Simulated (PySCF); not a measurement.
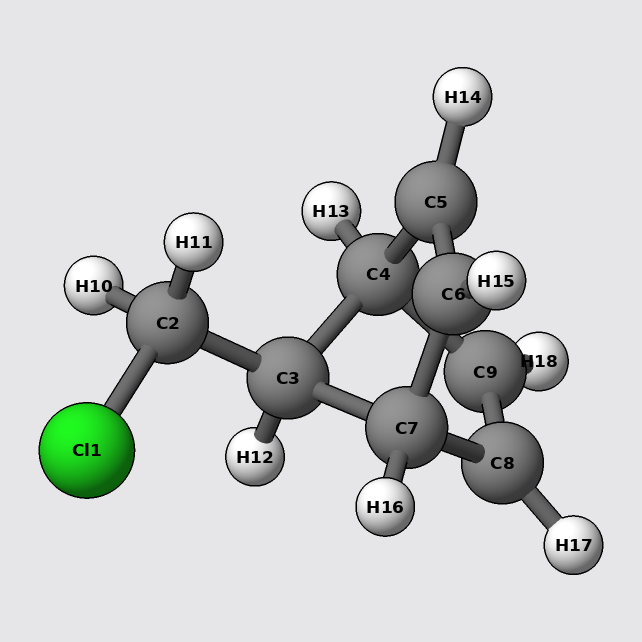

The geometry was computed by an optimisation with PBE0-D3(BJ)/def2-SVP. No frequency run is at hand to confirm it as a minimum. Level of theory: GIAO PBE0/pcSseg-1 NMR shielding, non-relativistic, IEF-PCM chloroform (PySCF 2.14.0). Principal shieldings σ11 ≤ σ22 ≤ σ33, span Ω = σ33 − σ11, skew κ = 3(σiso − σ22)/Ω.

Give the shielding tensors of the C atoms.

```tsv
atom	σ11	σ22	σ33	σiso	Ω	κ
C2	103.0	130.4	165.7	133.0	62.7	0.13
C3	66.2	98.7	116.6	93.8	50.4	−0.29
C4	114.7	124.6	145.9	128.4	31.2	0.36
C5	−104.1	52.6	150.8	33.1	254.9	−0.23
C6	−103.4	50.2	152.4	33.1	255.8	−0.20
C7	112.9	127.9	145.8	128.9	32.9	0.09
C8	−103.4	36.5	150.6	27.9	254.0	−0.10
C9	−103.2	39.5	148.4	28.2	251.6	−0.13
```

Shieldings and span in ppm.

Run time: the PBE0/pcSseg-1 NMR shielding run behind this (18 atoms in its input) needed 68 s on one thread of Arm Neoverse N1, with a peak memory of 1.1 GiB. The host was shared, so the time is rough.
